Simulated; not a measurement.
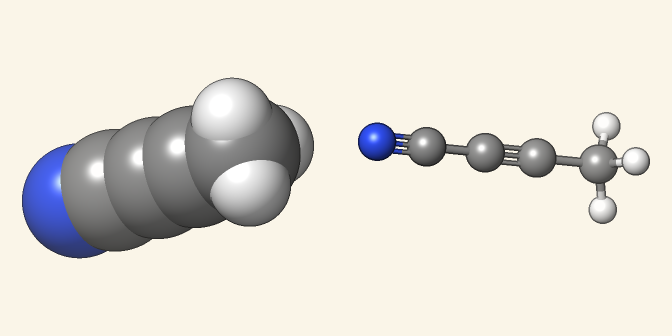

Two views of one molecule. Colours: carbon grey, nitrogen blue, hydrogen white.

Computed geometry: PBE0-D4/def2-TZVP optimisation. No frequency run is at hand to confirm it as a minimum.

Give the formula.

C4H3N, 8 atoms: 4 carbon, 3 hydrogen and 1 nitrogen.

Give a SMILES string for it.

CC#CC#N

The parts below concern this one geometry. Atoms keep their numbers from picture to picture.

Shape

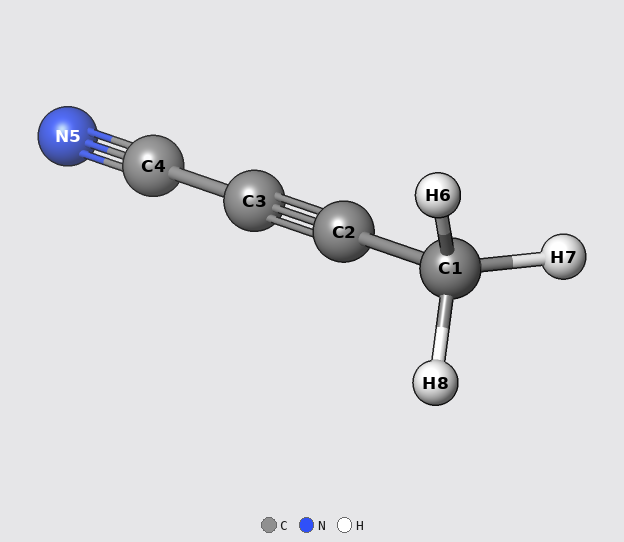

Numbered structure. No frequency run is at hand to confirm it as a minimum.

What are the angles C2–C1–H6, H6–C1–H7, C1–C2–C3, C2–C3–C4, C3–C4–N5?

| angle | degrees |
| --- | --- |
| C2–C1–H6 | 110.6 |
| H6–C1–H7 | 108.3 |
| C1–C2–C3 | 180.0 |
| C2–C3–C4 | 180.0 |
| C3–C4–N5 | 180.0 |

Charges

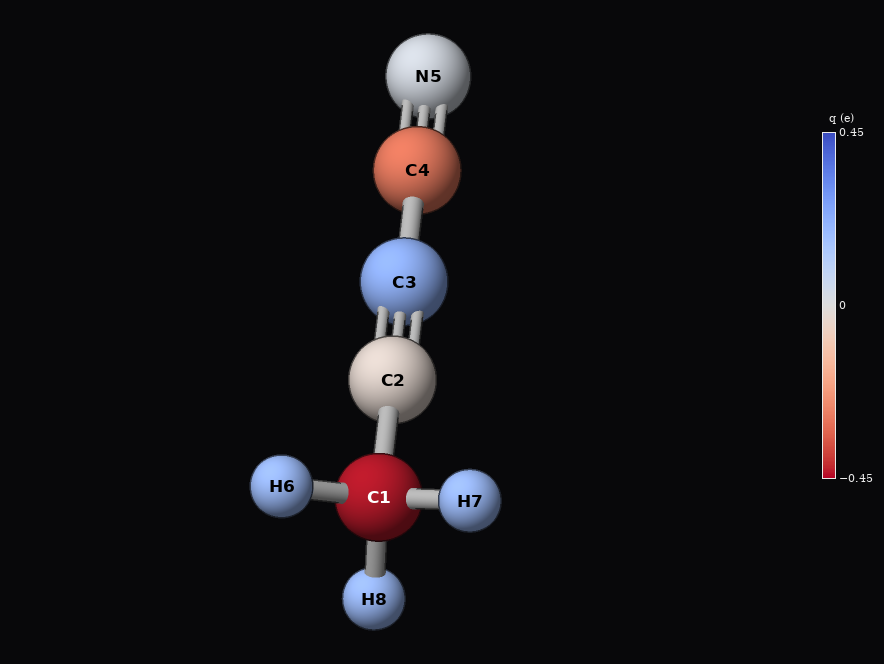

Atoms are coloured by their Mulliken charges. No frequency run is at hand to confirm it as a minimum. Method: RKS PBE0-D4/def2-TZVP.

Which atom carries the highest charge (most positive or least negative)?

C3 (0.20 e).

And the lowest?

C1 (−0.43 e).

List the Mulliken charges.

```tsv
atom	value (e)
C1	−0.43
C2	−0.03
C3	0.20
C4	−0.28
N5	0.02
H6	0.17
H7	0.17
H8	0.17
```

Dipole moment

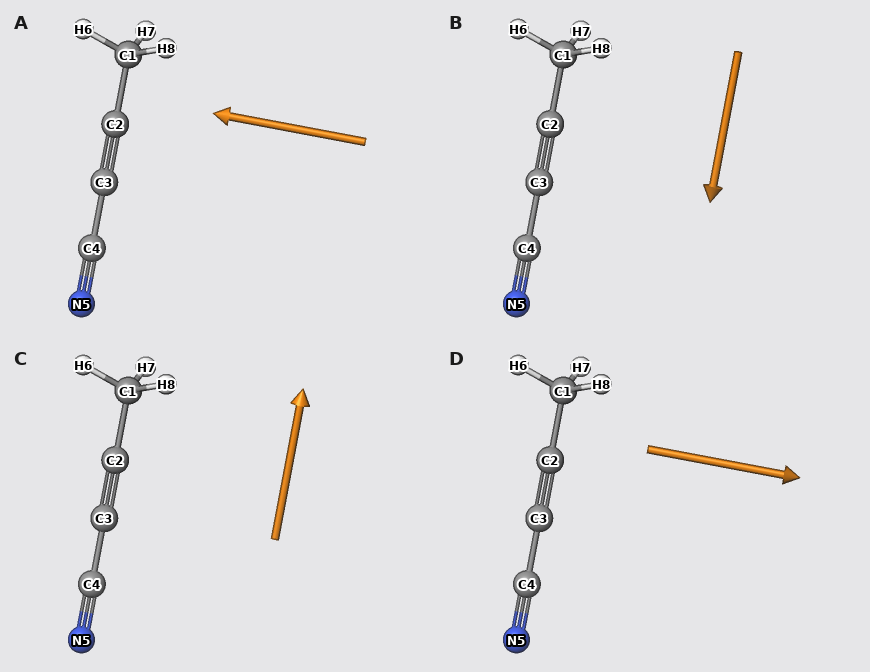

The same molecule four times, each with an arrow. No frequency run is at hand to confirm it as a minimum. Level of theory: RKS PBE0-D4/def2-TZVP.

Which arrow points along the dipole moment, from the negative to the positive end?

C. The dipole moment is 5.35 D; it points from the side of N5 to the side of H6, H7, H8 (the outermost atoms at the two ends).

Electronic properties

No frequency run is at hand to confirm it as a minimum. Method: RKS B3LYP-D4/def2-TZVPP.

Estimate the dispersion correction.

−19.5 kJ/mol.

Mulliken values depend strongly on the basis set and can even reverse the polarity of a bond.

Wall times with 8 atoms in the input: B3LYP-D4/def2-TZVPP, 3.3 s; PBE0-D4/def2-TZVP relaxation, 25 s. They ran on 2 threads of Intel Xeon Platinum 8259CL. Launch command: `dft run in.yaml --threads 2 --pin off --events-out ev --progress --plain --max-ram 4352MiB`. The times give a sense of scale, and aren't a controlled comparison. The hosts were shared, and the program was a development build.
